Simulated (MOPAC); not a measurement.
# C3H4O2 (SMILES OC#CCO) at PM7-HH

Aim: the vertical ionisation energy of C3H4O2 at PM7-HH, from 2 runs. 

Program for the calculation: MOPAC 23.2.5.

8 further runs of the same task are left out: 8 set aside as unsound or not needed.

## (1) The molecule

C3H4O2: 9 atoms, total charge 0, spin state singlet. As SMILES, `OC#CCO`. Geometry: optimised at PM7-HH. This is one conformer, not always the lowest.

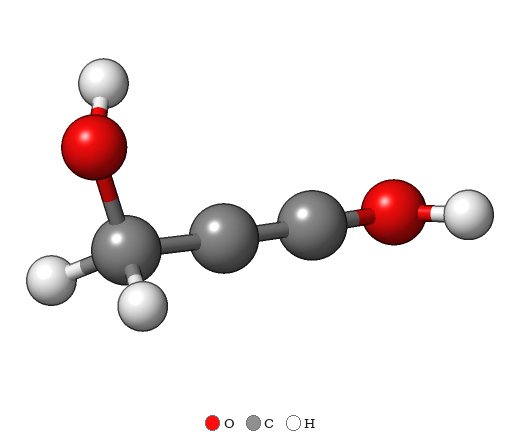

Viewed from a chosen angle; oxygen red, carbon grey, hydrogen white.

## (2) The harmonic vibrations at PM7-HH

Input file input.mop:

```
PM7-HH FORCE THERMO(298,398,100) CHARGE=0 THREADS=1 AUX(PRECISION=6)
C3H4O2 frequencies
OC#CCO
O      1.373517 1     2.248736 1    -0.873557 1
C      0.836820 1     1.174942 1    -0.388954 1
C      0.326461 1     0.051037 1    -0.034196 1
C     -0.272395 1    -1.180866 1     0.366135 1
O     -1.692136 1    -1.118968 1     0.390630 1
H      1.464792 1     2.940366 1    -0.141780 1
H     -0.033232 1    -1.439375 1     1.433322 1
H      0.006856 1    -2.019270 1    -0.326800 1
H     -2.031956 1    -0.599370 1    -0.364667 1
```

On the command line:

```sh
mopac input.mop
```

input.out, cut to the lines that bear on the results:

```text
MOPAC v23.2.5
PM7-HH CALCULATION RESULTS
[...]
           Empirical Formula: C3 H4 O2  =     9 atoms
      MOLECULAR POINT GROUP   :   C1
[...]
 DIPOLE           X         Y         Z       TOTAL
 POINT-CHG.    -1.131    -0.544     1.153     1.704
 HYBRID        -0.934    -0.166    -0.396     1.028
 SUM           -2.064    -0.709     0.757     2.310
          GRADIENT NORM =   0.06093
[...]
          ZERO POINT ENERGY      36.170 KCAL/MOL
[...]
 FREQUENCY           135.65         C 4 -- O 5         +32.8% (296.1%)      0.0%
[...]
 FREQUENCY           179.61         O 1 -- H 6         +25.8% ( 92.0%)      1.2%
[...]
 FREQUENCY          2610.24         C 4 -- H 8         +53.3% ( 76.1%)     98.8%
[...]
 FREQUENCY          2736.13         C 4 -- H 7         +51.8% ( 70.1%)     98.0%
[...]
 FREQUENCY          2752.06         O 1 -- H 6         +95.8% ( 97.5%)     99.2%
[...]
 FREQUENCY          2823.73         O 5 -- H 9         +99.2% ( 99.7%)     98.9%
[...]
   TEMP. (K)   PARTITION FUNCTION   H.O.F.    ENTHALPY  HEAT CAPACITY ENTROPY
                                   KCAL/MOL   CAL/MOLE    CAL/K/MOL  CAL/K/MOL
 298.00  VIB.     0.1433D+02                  2191.7815    14.1778    12.6455
         ROT.     0.8244D+05                   888.2803     2.9808    25.4757
         INT.     0.1181D+07                  3080.0618    17.1586    38.1212
         TRA.     0.5914D+27                  1480.4672     4.9680    38.7392
         TOT.                      -22.421    4560.5290    22.1266    76.8604
 298.00  VIB.     0.1433D+02                  2191.7815    14.1778    12.6455
         ROT.     0.8244D+05                   888.2803     2.9808    25.4757
[...]
           FORCE CONSTANT IN CARTESIAN COORDINATES (Millidynes/A)
    ATOM   CHEMICAL       X               Y               Z
   NUMBER   SYMBOL  FORCE CONSTANT  FORCE CONSTANT  FORCE CONSTANT
      1       O        9.083975        4.184845        0.216005
      2       C       14.220336        1.148635        0.642379
      3       C       13.053277        1.255577        1.155090
      4       C        8.928510        5.990794        6.859888
      5       O        3.486152        1.411084        6.871695
      6       H        1.517608        3.559773        0.052438
      7       H        1.497057        2.223356        1.814869
      8       H        1.074642        3.435353        0.996646
      9       H        1.607226        0.665409        3.168553
[...]
 * JOB ENDED NORMALLY *
[...]
```

Wall time 0.16 s (1 thread of Arm Neoverse N1, shared host).

## (3) The doublet cation: the energy at PM7-HH

Input file run.mop:

```
PM7-HH DISP UHF 1SCF DOUBLET CHARGE=1 AUX(PRECISION=6) T=10M THREADS=1
C3H4O2 charge 1

O      1.373517 +1     2.248736 +1    -0.873557 +1
C      0.836820 +1     1.174942 +1    -0.388954 +1
C      0.326461 +1     0.051037 +1    -0.034196 +1
C     -0.272395 +1    -1.180866 +1     0.366135 +1
O     -1.692136 +1    -1.118968 +1     0.390630 +1
H      1.464792 +1     2.940366 +1    -0.141780 +1
H     -0.033232 +1    -1.439375 +1     1.433322 +1
H      0.006856 +1    -2.019270 +1    -0.326800 +1
H     -2.031956 +1    -0.599370 +1    -0.364667 +1
```

On the command line:

```sh
mopac run.mop
```

run.out, cut to the lines that bear on the results:

```text
MOPAC v23.2.5
PM7-HH CALCULATION RESULTS
[...]
           Empirical Formula: C3 H4 O2  =     9 atoms
      MOLECULAR POINT GROUP   :   C1
[...]
     SCF FIELD WAS ACHIEVED
[...]
     *    WARNING - An energy term is incorrect or missing!
     *    FINAL HEAT OF FORMATION     =    197.24369 KCAL/MOL
     *    SUM OF CONTRIBUTIONS TO HoF =    192.18025 KCAL/MOL
     *                     DIFFERENCE =      5.06344 KCAL/MOL
          TOTAL ENERGY            =      -1001.36241 EV
          ELECTRONIC ENERGY       =      -2908.70976 EV
          CORE-CORE REPULSION     =       1907.34735 EV
          COSMO AREA              =        110.13 SQUARE ANGSTROMS
          COSMO VOLUME            =         90.58 CUBIC ANGSTROMS
          IONIZATION POTENTIAL    =         15.669643 EV
          ALPHA SOMO LUMO (EV)    =        -15.727 -6.296
          BETA  SOMO LUMO (EV)    =        -15.670 -9.088
          NO. OF ALPHA ELECTRONS  =         14
          NO. OF BETA  ELECTRONS  =         13
[...]
              NET ATOMIC CHARGES AND DIPOLE CONTRIBUTIONS
  ATOM NO.   TYPE          CHARGE      No. of ELECS.   s-Pop       p-Pop
    1          O           0.042944        5.9571     1.85956     4.09749
    2          C           0.079867        3.9201     1.09983     2.82030
    3          C           0.213210        3.7868     1.18319     2.60360
    4          C          -0.049263        4.0493     1.08114     2.96812
    5          O          -0.391855        6.3919     1.86531     4.52654
    6          H           0.347812        0.6522     0.65219
    7          H           0.233098        0.7669     0.76690
    8          H           0.211919        0.7881     0.78808
    9          H           0.312268        0.6877     0.68773
 DIPOLE           X         Y         Z       TOTAL
 POINT-CHG.     3.224     2.533    -0.178     4.103
 HYBRID         0.110     1.113    -0.378     1.181
 SUM            3.334     3.646    -0.556     4.972
[...]
                    (S**2)  =    0.774893
[...]
 * JOB ENDED NORMALLY *
[...]
```

Run time: 0.06 s. Hardware: 1 thread of Arm Neoverse N1, shared host.

## (4) Results

Level: PM7-HH.

| quantity | value |
| --- | --- |
| run 2, PM7-HH: heat of formation | -22.4 kcal/mol |
| run 2, PM7-HH: lowest harmonic wavenumber | 136 cm⁻¹ |
| run 2, PM7-HH: highest harmonic wavenumber | 2824 cm⁻¹ |
| run 2, PM7-HH: zero-point energy | 151.3 kJ/mol |
| doublet cation: total energy | -36.79939 Eh |
| doublet cation: HOMO energy (over α and β) | -15.67 eV |
| doublet cation: LUMO energy (over α and β) | -9.09 eV |
| doublet cation: dispersion energy | -1.49 kJ/mol |
| doublet cation: heat of formation | 197.2 kcal/mol |
| doublet cation: ⟨S²⟩ | 0.775 |
| vertical ionisation energy (to the doublet cation) | 9.526 eV |

Removing an electron at fixed nuclei costs 9.53 eV (919 kJ/mol). All 21 modes (run 2, PM7-HH) are real, so the shape is a minimum at this level.
